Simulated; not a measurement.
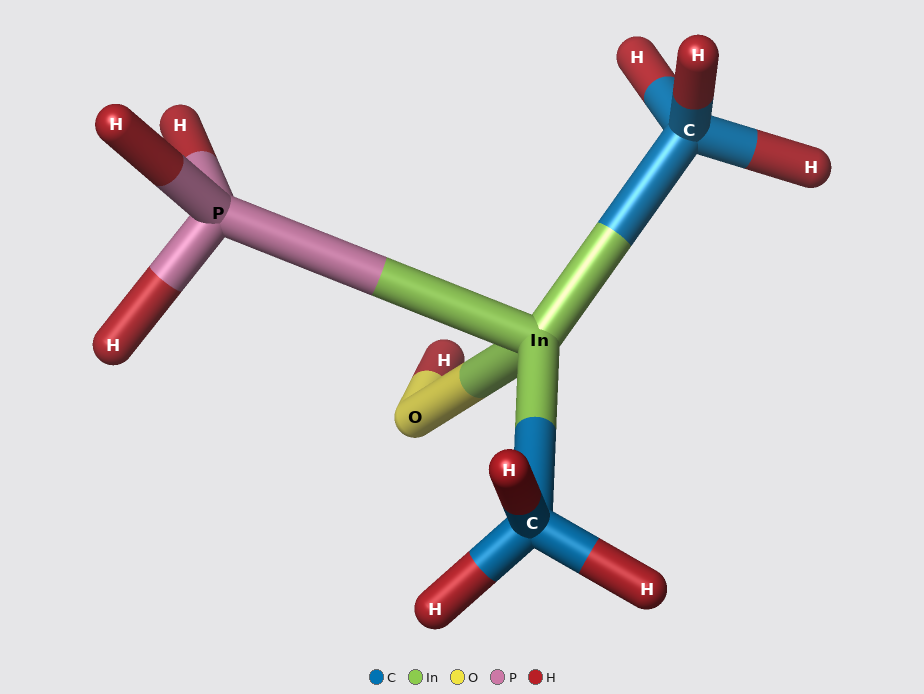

The structure as it stands in the input.

Input file:

```yaml
crystal:
  periodic: [false, false, false]
  atoms:
    - {symbol: C, position_ang: [-2.062457, 0.207046, 1.172269]}
    - {symbol: In, position_ang: [-0.178802, -0.510642, 0.436990]}
    - {symbol: C, position_ang: [1.744799, -0.891392, 1.327700]}
    - {symbol: O, position_ang: [-0.448712, -1.442868, -1.361323]}
    - {symbol: P, position_ang: [0.352342, 1.428594, -1.589883]}
    - {symbol: H, position_ang: [-2.445003, -0.451068, 1.954391]}
    - {symbol: H, position_ang: [-1.964790, 1.211252, 1.587763]}
    - {symbol: H, position_ang: [-2.779748, 0.226166, 0.350957]}
    - {symbol: H, position_ang: [2.073376, -0.037025, 1.921689]}
    - {symbol: H, position_ang: [1.690598, -1.762152, 1.984099]}
    - {symbol: H, position_ang: [2.486484, -1.087731, 0.551995]}
    - {symbol: H, position_ang: [0.267745, -2.037747, -1.590886]}
    - {symbol: H, position_ang: [0.652791, 2.803656, -1.766068]}
    - {symbol: H, position_ang: [1.329642, 0.925881, -2.472988]}
    - {symbol: H, position_ang: [-0.739763, 1.367131, -2.477403]}
basis:
  gaussian: {orbitals: def2-SVP}
hamiltonian: {xc: {name: BLYP}}
md: {timestep: 2 fs, n_steps: 20, ensemble: nvt_langevin, temperature: 700, initial_velocities: maxwell_boltzmann, friction: 0.01, seed: 772}
```

Command:

```sh
dft run in.yaml --threads 4 --pin off --events-out ev --progress --plain --max-ram 11315MiB
```

Result (its end):

```
mean field -18735.71911923 eV, -688.5249781052 hartree, gradient 1.5e-5 eV, S^2 0.000000; 1 other end points of the search recorded, 0 dependent functions left out
the calculation of the forces begins
reference -18735.71954338 eV, -688.5249936924 hartree; 33, 33 occupied and 103, 103 virtual orbitals, 1562 factors
md step    20: t =    40.00 fs  T =   392.0 K  F+E_penalty+E_count = -18735.71911923 eV  E_kin = 0.760028 eV  (33 SCF iters)
Total energy: -18735.71954338 eV, -688.5249936924 hartree
Atom 0 at    -2.332020    -0.014212     1.149767 Å, force    -0.731055     0.879367     1.401687 eV/Å
Atom 1 at    -0.242942    -0.570565     0.420433 Å, force    -0.529801    -0.613114     0.122371 eV/Å
Atom 2 at     1.890382    -0.630411     1.423806 Å, force    -1.433489    -1.171461    -0.356504 eV/Å
Atom 3 at    -0.374033    -1.586470    -1.484826 Å, force    -0.988067     3.396374     0.195774 eV/Å
Atom 4 at     0.557955     1.439510    -1.630311 Å, force    -1.895352     2.066916     0.407450 eV/Å
Atom 5 at    -3.201372    -0.512666     0.576234 Å, force     1.117268     0.316879     0.814910 eV/Å
Atom 6 at    -2.526246     0.028726     2.372927 Å, force     0.483957    -0.319209    -2.881360 eV/Å
Atom 7 at    -2.309718     1.069937     0.796183 Å, force    -0.272921    -0.672656     0.393196 eV/Å
Atom 8 at     2.032348     0.353560     1.875649 Å, force     0.333547     0.227688     0.152332 eV/Å
Atom 9 at     1.978036    -1.514638     2.149687 Å, force    -0.053481     1.027532    -0.862388 eV/Å
Atom 10 at     2.365550    -0.787303     0.438554 Å, force     0.703874     0.024102     0.440436 eV/Å
Atom 11 at    -0.041506    -2.415446    -1.262495 Å, force     1.217183    -3.245827     0.516882 eV/Å
Atom 12 at     0.829492     2.895379    -1.364533 Å, force     0.239807    -1.143083     0.134840 eV/Å
Atom 13 at     1.799758     0.892790    -1.607150 Å, force     1.846976    -0.242450    -0.249760 eV/Å
Atom 14 at     0.433612     1.775312    -3.011472 Å, force    -0.038444    -0.531059    -0.229866 eV/Å
Dipole moment:     0.397320     0.367702     0.064347 e Å
```

Self-consistency was reached.

Cost: the calculation behind this (15 atoms in its input) needed 38 s (wall time) on 4 threads of Arm Neoverse V2. The host was shared with other jobs. The program was a development build.
